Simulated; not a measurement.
**Run report: RuS2, single-point calculation**

The run: single-point calculation of RuS2 (P6/mmm, 3 atoms in the cell). Method and program: DFT, r2SCAN, plane waves, PAW, spin-polarised.

The structure was built on a prototype by a generator; it need not be a known phase. Figures and captions count atoms from 1; the log counts them from 0 in places.

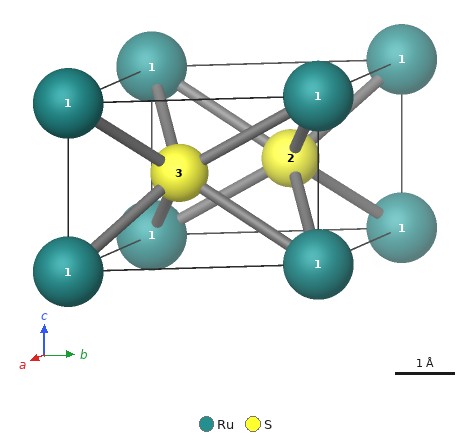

Figure 1. The input geometry (ball-and-stick view of the cell of the calculation, seen slightly off an axis; atoms are numbered from 1 in the order of the input).

Input file:
```yaml
crystal:
  lattice:
    - [4.3231728741, 0.0, 0.0]
    - [-2.1615864371, 3.7439775339, 0.0]
    - [0.0, 0.0, 2.8906428543]
  atoms:
    - { symbol: Ru, position: [0.0, 0.0, 0.0], spin: 2.27 }
    - { symbol: S, position: [0.3333333333, 0.6666666667, 0.5] }
    - { symbol: S, position: [0.6666666667, 0.3333333333, 0.5] }
basis:
  ecutwfc: 500
kpoints:
  mp_grid: { grid: [6, 6, 8] }
hamiltonian:
  xc: r2scan
scf:
  occupations: { method: gaussian, width: 0.1 }
  eigensolver: { kind: davidson }
  algorithm: density_mixing
output:
  forces: true
  eigenvalues: true
  stress: true
magnetization:
  spin_polarized: true
```

Hardware: 1 thread of Arm Neoverse V2, 24 GiB of memory available, shared host.

Launched with:
```bash
dft run input.yaml --threads 1 --pin off --max-ram 2560MiB --backend cpu --events-out ev --progress --plain --runs-dir out
```

The program's output:
```
Engine: dft, aarch64-unknown-linux-gnu
Pseudopotentials: kind: paw
Pseudopotential: Ru, paw, valence charge 16, recommended cutoff 500 eV (meta_gga), Ru.paw
Pseudopotential: S, paw, valence charge 6, recommended cutoff 500 eV (meta_gga), S.paw
Functional definition: r2SCAN
  parameter k0 = 0.174
  parameter k1 = 0.065
  parameter a1 = 4.9479
  exchange = r2scan_x(k0 = k0, k1 = k1, a1 = a1)
  correlation = r2scan_c
Crystal: 3 atoms, lattice volume = 46.788 Å³
Basis set: ecut = 500 eV, 1217 PW (Γ), exchange–correlation on 128×128×96 points (64 copies of the dense FFT grid, shifted against one another)
Bands: 20, of which v1, the nominal top of the filled ones, is band 14 counted from 1 (13 counted from 0)
Symmetry: 24 space group operations
Space group: P6/mmm (ITA 191), of the structure as read, at distance tolerance 3.6e-5 Å
Magnetic group: BNS 191.233 (UNI 1463), of the structure as read, at distance tolerance 3.6e-5 Å
k-points: 35 of 288
Non-local potential: Ru, projectors of the file, l = 0: 3, l = 1: 2, l = 2: 2, l = 3: 1
Non-local potential: S, projectors of the file, l = 0: 2, l = 1: 2, l = 2: 2
PAW form: soft (Blöchl's): semilocal exchange-correlation on the pseudo side does not see the compensation charge
PAW frozen core: Ru, regenerated for the run's functional (the file was generated under x = pbe(κ = 0.804, μ = 0.2195149727645171), c = pbe(β = 0.06672455060314922))
PAW frozen core: S, regenerated for the run's functional (the file was generated under x = pbe(κ = 0.804, μ = 0.2195149727645171), c = pbe(β = 0.06672455060314922))
PAW one-centre angular grid: Ru, 590 points (default); XC on 160 Gauss nodes
PAW one-centre angular grid: S, 302 points (default); XC on 160 Gauss nodes
Initial density: superposition of atomic densities (chi_scale 0.1, normalization cell)
Starting moments: Σ|m| = 2.27 μB on 1 of 3 sites
Initial wavefunctions: pseudopotential atomic-orbital guess
Functional: x = r2scan, c = r2scan; τ floored in thin density (d = 2e-4 eV/Å³)
iter 1 solved again at ethr=5.10e-3 eV; its pass at ethr=1.00e-1 eV (dr2=1.43e0 eV) is discarded
SCF iter   1: F=—  HF=-7699.450903 eV  |F-HF|=—  |Δ(HF+E_count)|=         —  Δρ=3.69e-2 (↑2.90e-2 ↓3.69e-2)  dr2=2.91e0  dr2_τ=3.72e-2  dr2_m=3.31e-2  M=2.087 μB ∫|m|=2.190 μB  β_m=1.00  ethr=5.10e-3  ⟨swp⟩=3.3  Hψ=7498  notcnv=0
Mixer restart at iter 1: flushing history
eigensolver tolerance schedule calibrated: the retry pair's looser diagonalisation under-reported the residual by θ = 0.51 (0.39/decade); ethr = c·dr2/N_el runs at the constant in force after the calibration composes with the one it found (an armed cap, an earlier calibration), c = 6.4e-3
preconditioner: auto → none  [metal: Δε(μ)=0.015 eV  Ē_g=9.533 eV  σ=0.100 eV  W_gap=0.08  n_scr=8 (ndim 8)  ℏωp=24.3 eV  f_vac=0.000  D(μ)=4.52/eV (n_scr^D=56)  sad-step TF]
SCF iter   2: F=—  HF=-7698.897447 eV  |F-HF|=—  |Δ(HF+E_count)|=   5.53e-1  Δρ=1.50e-2 (↑9.58e-3 ↓1.50e-2)  dr2=1.88e-1  dr2_τ=1.56e-2  dr2_m=9.82e-3  M=2.008 μB ∫|m|=2.235 μB  β_m=1.00  ethr=6.68e-4  ⟨swp⟩=3.6  Hψ=4076  notcnv=0  defer=7  κ⁻¹=1.0e0(r=1)
SCF iter   3: F=—  HF=-7698.920522 eV  |F-HF|=—  |Δ(HF+E_count)|=         —  Δρ=9.44e-3 (↑6.96e-3 ↓9.44e-3)  dr2=5.24e-2  dr2_τ=8.73e-4  dr2_m=2.20e-3  M=2.020 μB ∫|m|=2.305 μB  β_m=1.00  ethr=4.32e-5  ⟨swp⟩=3.8  Hψ=4000  notcnv=0  defer=3
Mixer restart at iter 3: flushing history
SCF iter   4: F=—  HF=-7698.928180 eV  |F-HF|=—  |Δ(HF+E_count)|=   7.66e-3  Δρ=6.72e-3 (↑5.81e-3 ↓6.72e-3)  dr2=2.29e-2  dr2_τ=6.97e-4  dr2_m=6.89e-4  M=2.030 μB ∫|m|=2.335 μB  β_m=1.00  ethr=1.20e-5  ⟨swp⟩=3.8  Hψ=3565  notcnv=0  defer=1  κ⁻¹=1.0e0(r=1)
SCF iter   5: F=—  HF=-7698.933284 eV  |F-HF|=—  |Δ(HF+E_count)|=   5.10e-3  Δρ=4.75e-3 (↑3.95e-3 ↓4.75e-3)  dr2=1.05e-2  dr2_τ=1.53e-4  dr2_m=4.67e-4  M=2.057 μB ∫|m|=2.373 μB  β_m=1.00  ethr=5.25e-6  ⟨swp⟩=3.2  Hψ=3483  notcnv=0  κ⁻¹=1.9e-1(r=2)
SCF iter   6: F=—  HF=-7698.937524 eV  |F-HF|=—  |Δ(HF+E_count)|=   4.24e-3  Δρ=1.37e-3 (↑1.37e-3 ↓7.08e-4)  dr2=5.75e-4  dr2_τ=1.82e-5  dr2_m=1.12e-4  M=2.083 μB ∫|m|=2.424 μB  β_m=1.00  ethr=2.41e-6  ⟨swp⟩=3.9  Hψ=3827  notcnv=0  κ⁻¹=1.2e-2(r=3)
SCF iter   7: F=—  HF=-7698.938098 eV  |F-HF|=—  |Δ(HF+E_count)|=   5.73e-4  Δρ=6.04e-4 (↑6.04e-4 ↓5.85e-4)  dr2=2.11e-4  dr2_τ=7.51e-6  dr2_m=3.22e-5  M=2.071 μB ∫|m|=2.414 μB  β_m=1.00  ethr=1.32e-7  ⟨swp⟩=3.8  Hψ=3532  notcnv=0  κ⁻¹=5.2e-3(r=4)
SCF iter   8: F=—  HF=-7698.938312 eV  |F-HF|=—  |Δ(HF+E_count)|=   2.14e-4  Δρ=3.38e-4 (↑2.54e-4 ↓3.38e-4)  dr2=3.47e-5  dr2_τ=2.60e-6  dr2_m=2.12e-5  M=2.060 μB ∫|m|=2.404 μB  β_m=1.00  ethr=4.84e-8  ⟨swp⟩=4.0  Hψ=3628  notcnv=0  κ⁻¹=3.6e-4(r=5)
SCF iter   9: F=—  HF=-7698.938378 eV  |F-HF|=—  |Δ(HF+E_count)|=   6.64e-5  Δρ=1.08e-4 (↑1.08e-4 ↓9.97e-5)  dr2=7.44e-6  dr2_τ=1.62e-7  dr2_m=1.25e-6  M=2.049 μB ∫|m|=2.395 μB  β_m=1.00  ethr=7.96e-9  ⟨swp⟩=4.3  Hψ=4074  notcnv=0  κ⁻¹=8.1e-5(r=6)
SCF iter  10: F=—  HF=-7698.938364 eV  |F-HF|=—  |Δ(HF+E_count)|=   1.40e-5  Δρ=6.97e-5 (↑5.80e-5 ↓6.97e-5)  dr2=7.90e-7  dr2_τ=1.72e-7  dr2_m=1.37e-6  M=2.047 μB ∫|m|=2.394 μB  β_m=1.00  ethr=1.71e-9  ⟨swp⟩=4.1  Hψ=3888  notcnv=0  κ⁻¹=1.4e-5(r=7)
SCF iter  11: F=—  HF=-7698.938367 eV  |F-HF|=—  |Δ(HF+E_count)|=   3.14e-6  Δρ=4.42e-5 (↑2.91e-5 ↓4.42e-5)  dr2=2.74e-7  dr2_τ=5.76e-8  dr2_m=4.71e-7  M=2.049 μB ∫|m|=2.397 μB  β_m=1.00  ethr=1.81e-10  ⟨swp⟩=4.2  Hψ=4013  notcnv=0  κ⁻¹=4.3e-6(r=8)
SCF iter  12: F=—  HF=-7698.938369 eV  |F-HF|=—  |Δ(HF+E_count)|=   1.88e-6  Δρ=1.07e-5 (↑5.61e-6 ↓1.07e-5)  dr2=1.41e-8  dr2_τ=1.73e-9  dr2_m=2.22e-8  M=2.051 μB ∫|m|=2.399 μB  β_m=1.00  ethr=6.29e-11  ⟨swp⟩=4.9  Hψ=4300  notcnv=0  κ⁻¹=1.4e-6(r=8)
SCF iter  13: F=—  HF=-7698.938369 eV  |F-HF|=—  |Δ(HF+E_count)|=   1.30e-7  Δρ=2.73e-6 (↑2.40e-6 ↓2.73e-6)  dr2=3.53e-9  dr2_τ=2.35e-10  dr2_m=1.59e-9  M=2.051 μB ∫|m|=2.399 μB  β_m=1.00  ethr=3.24e-12  ⟨swp⟩=4.8  Hψ=4515  notcnv=0  κ⁻¹=3.1e-7(r=8)
SCF iter  14: F=—  HF=-7698.938369 eV  |F-HF|=—  |Δ(HF+E_count)|=   2.48e-9  Δρ=5.15e-6 (↑5.15e-6 ↓3.91e-6)  dr2=1.33e-8  dr2_τ=8.71e-10  dr2_m=6.26e-9  M=2.051 μB ∫|m|=2.399 μB  β_m=1.00  ethr=1.00e-12  ⟨swp⟩=4.0  Hψ=3812  notcnv=0  κ⁻¹=8.4e-7(r=8)
SCF iter  15: F=-7698.938369 eV  HF=-7698.938369 eV  |F-HF|=1.96e-9  |Δ(HF+E_count)|=   1.52e-8  Δρ=1.29e-6 (↑1.24e-6 ↓1.29e-6)  dr2=2.95e-9  dr2_τ=4.37e-11  dr2_m=6.18e-11  M=2.051 μB ∫|m|=2.399 μB  ethr=1.00e-12  ⟨swp⟩=4.2  Hψ=3937  notcnv=0
SCF 1 converged in 15 iterations: F = -7698.938369 eV  dr2 = 2.95e-9
  greatest PAW one-centre occupation: 1.002 electrons in one spin orbital (limit 2), on the Ru atom at site 0 (counted from 0), in its partial waves of l = 1
```

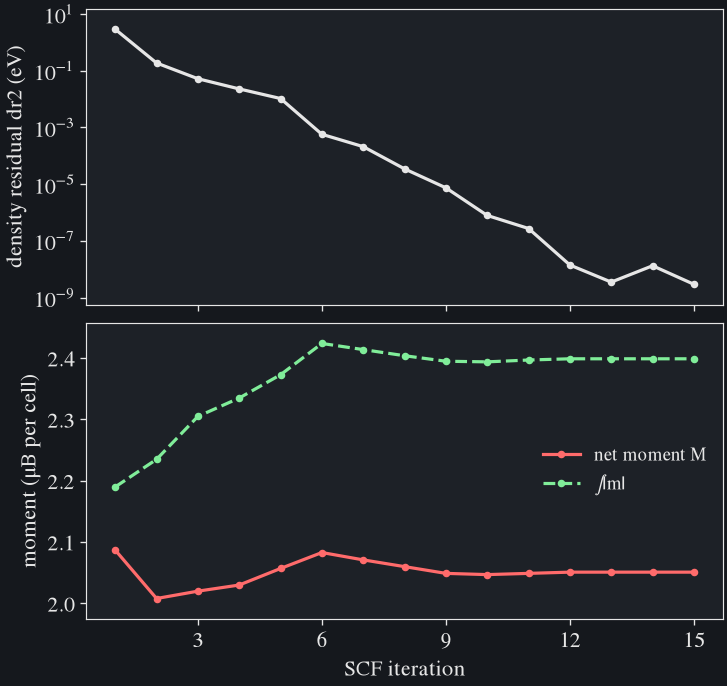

Figure 2. Convergence of the self-consistent field: density residual dr2 and magnetic moment against the SCF iteration. The residual comes down, with one marked jump up, by a factor of about 4, at step 14. The net moment stays at 2.1 μB per cell.

```
the search or the solves at the SCF's close seem to have found levels that the self-consistency loop had missed (the run counts 1). By its estimate they hold under 1e-12 electrons; where the run keeps them, the occupations were computed again with them
this state was not tested for a lower state beside it, because the mixer in use, unlike msr1, does not test its closes by its own steps (another_mixer; see scf.mixing.algorithm and scf.lower_state_search)
SCF converged after 15 iterations
Magnetization: 2.0507 μB (15.0253 up, 12.9747 down)
Absolute magnetization: 2.3990 μB (∫|ρ↑−ρ↓|, with the PAW one-centre terms)
Spin contamination: 0.2111 ħ² per cell (⟨S²⟩ above its minimum at these occupations)
Per-site moments (μB) at R_I (Å): [(2.0901227609997313, 1.1897529246573235), (-0.04607175680487355, 1.0295938218255778), (-0.04607175680487349, 1.0295938218255778)]
Free energy (F): -7698.938369 eV
Harris-Foulkes:  -7698.938369 eV  (|F-HF|=1.96e-9)
Internal energy: -7698.924156 eV  (E = F + TS)
E sigma→0 (E₀):  -7698.931262 eV
Entropy (-TS):   -0.014213 eV (-4.738 meV/atom)
Fermi energy:    13.420548 eV
--- Per-component energies (eV) ---
  E_band       = -153.645569
  E_kinetic    = 724.513434
  E_local      = -2007.140224  (includes V_loc(G=0)·N_el)
  E_nonlocal   = 408.149701
  E_hartree    = 693.290632
  E_xc         = -364.072685
  E_vxc        = -450.552982  (∫ρ·V_xc dr)
  E_paw        = -4700.433063  (= ΣΔE_a)
  E_vpaw       = -242.502596  (= ΣTr[D̂ρ^β])
  E_aug_tail   = 0.000092  (compensation charges beyond the density's cutoff)
  E_vtau       = 27.303442  (kinetic-family band-sum trace: ∫τ·v_τ [+ j·A + Jᵃ·Aᵃ] dr)
  E_ewald      = -2452.701553
  E_core_change = -0.530489  (= ΣΔE_core)
  E_smearing   = -0.014213  (= −TS)
  E_closure    = 0.000000  (closes the sum)
  Σ components = -7698.938369   (vs F -7698.938369, Δ=0.00e0)
--- Forces (eV/Å), atoms counted from 1 ---
  atom   1  Ru    -0.00000000    -0.00000000     0.00000000
  atom   2  S      0.00000000    -0.00000000     0.00000000
  atom   3  S     -0.00000000     0.00000000    -0.00000000
  max |Σ_I F_I| component: 1.85e-17 eV/Å
--- Stress (GPa, compression-positive) ---
       -0.868984       0.000000      -0.000000
        0.000000      -0.868984      -0.000000
       -0.000000      -0.000000       0.286984
  P = ⅓ Tr σ = -0.4837 GPa (-4.837 kbar)
--- Band table (eV; the first three rows and the last of 70) ---
  k-point 0 ↑: bands = ["-62.4885", "-31.8134", "-31.8134", "-31.6791", "-4.1001", "1.7175", "5.9614", "5.9614", "9.0618", "10.9782", "10.9782", "11.4335", "11.4335", "12.1606", "12.5630", "12.5630", "15.5284", "16.0025", "20.6791", "24.9597"]
  k-point 1 ↑: bands = ["-62.4850", "-31.8093", "-31.8093", "-31.7193", "-3.9040", "1.9018", "6.1570", "6.1570", "9.1653", "10.0327", "10.0327", "10.9836", "12.3739", "12.3739", "12.4914", "12.4914", "14.5281", "16.6602", "22.0682", "24.3932"]
  k-point 2 ↑: bands = ["-62.4765", "-31.8156", "-31.7996", "-31.7996", "-3.3682", "2.4070", "6.7136", "6.7136", "7.6459", "9.0976", "9.0976", "11.2881", "11.7990", "11.7990", "12.5594", "13.8004", "13.8004", "17.3803", "22.5588", "22.5588"]
  k-point 34 ↓: bands = ["-60.4505", "-29.7562", "-29.6225", "-29.6225", "-0.5524", "-0.5524", "6.4041", "7.1257", "7.1257", "10.4469", "10.4469", "12.5666", "13.4479", "13.4479", "14.8277", "14.8277", "16.3556", "17.1440", "17.7604", "21.4177"]
```

Results in brief:

- outcome: converged
- space group (tolerance 0.01 Å): P6/mmm (191)
- electrons treated: 28
- free energy: −7698.9384 eV
- Fermi energy: 13.421 eV
- gap on the k-point mesh: none (metallic)
- net moment of the cell: 2.05 μB
- integrated absolute moment: 2.40 μB
- pressure: −0.48 GPa
- largest force (length of the vector): under 0.001 eV/Å
- wall time: 18 s
- peak memory: 0.44 GiB

Remarks:

Settings chosen away from the usual ones: scf.eigensolver.kind set to davidson; scf.algorithm set to density_mixing; kpoints.mp_grid.grid set to [6, 6, 8] (from [12, 12, 16]). These settings are looser than, or depart from, a standard set-up, so the numbers are not reference values for this system. Warnings of the run: the state was not tested for a lower one.
